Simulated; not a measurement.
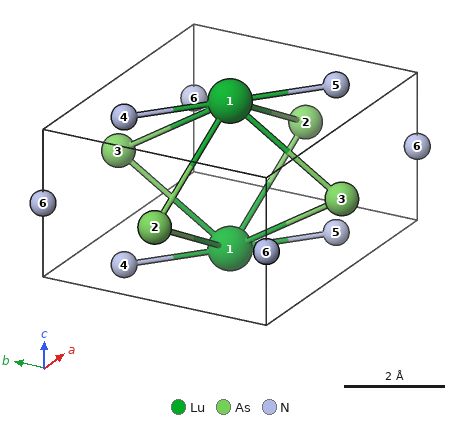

This is the input geometry for a relaxation of solid LuAs₂N₃ (built on the CeAl2Cu3-65 type type). Style: ball-and-stick. Shown: the cell of the calculation, from a free direction.

These are results of DFT, r2SCAN+rVV10, plane waves, PAW, not measurements.

The input:
```yaml
crystal:
  lattice:
    - [2.8051678125, -3.8755149752, 0.0]
    - [2.8051678125, 3.8755149752, 0.0]
    - [0.0, 0.0, 3.583271888]
  atoms:
    - { symbol: Lu, position: [0.5, 0.5, 0.0] }
    - { symbol: As, position: [0.0, 0.5, 0.5] }
    - { symbol: As, position: [0.5, 0.0, 0.5] }
    - { symbol: "N", position: [0.2167418504, 0.7832581496, 0.0] }
    - { symbol: "N", position: [0.7832581496, 0.2167418504, 0.0] }
    - { symbol: "N", position: [0.0, 0.0, 0.5] }
kpoints:
  mp_grid: { grid: [6, 6, 6] }
hamiltonian:
  xc: r2scan
  dispersion: rvv10
scf:
  occupations: { method: fermi_dirac, width: 0.03 }
relax:
  f_tol: 0.01
  cell: {}
  max_steps: 120
```

Run as
```bash
dft run input.yaml --threads 2 --pin off --max-ram 2211MiB --backend cpu --events-out ev --progress --plain --runs-dir out
```

> What does the optimiser find from here?

The energy falls by 7.5 meV per cell of the calculation in 4 accepted moves (5 points after the start). The largest force component goes from 0.046 to 0.0022 eV/Å. The pressure goes from 1.63 to 0.00 GPa. At 1 point the geometry stayed and the basis and grid were re-selected for the new cell (energy shift of 0.5 meV per cell of the calculation at most each time). The largest moves relative to the cell, 0.027 Å, are those of N4 and N5. N4 goes along [1 −1 0]. As and Lu stay in place. The drawn cell changes as follows: a = b 4.784 → 4.818 Å (+0.7 %), c 3.583 → 3.598 Å (+0.4 %), γ 108.2° → 108.4°; the volume changes by +1.7 %. Among the contacts that change: Lu1–As2 2.989 → 3.007 Å, Lu1–Lu1 3.583 → 3.598 Å, Lu1–N4 2.196 → 2.187 Å. The space group stays Cmmm (No. 65). The run took 50 s on 2 threads of Intel(R) Xeon(R) 6975P-C (Granite Rapids), with other jobs on the host, peak memory 0.8 GiB.

Final geometry:

```
CELL_PARAMETERS angstrom
2.81751 -3.90839 0.00000
2.81751 3.90839 0.00000
0.00000 0.00000 3.59758
ATOMIC_POSITIONS crystal
Lu 0.50000 0.50000 0.00000
As 0.00000 0.50000 0.50000
As 0.50000 0.00000 0.50000
N 0.22019 0.77981 0.00000
N 0.77981 0.22019 0.00000
N 0.00000 0.00000 0.50000
```

After the run, drawn alike:

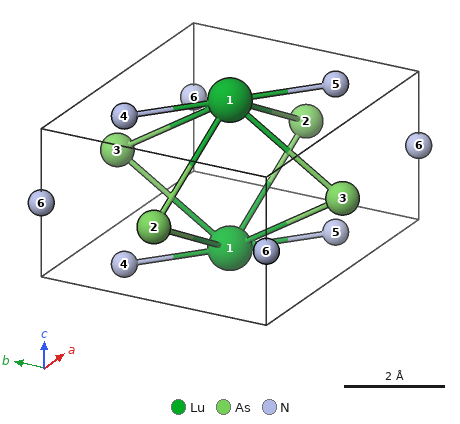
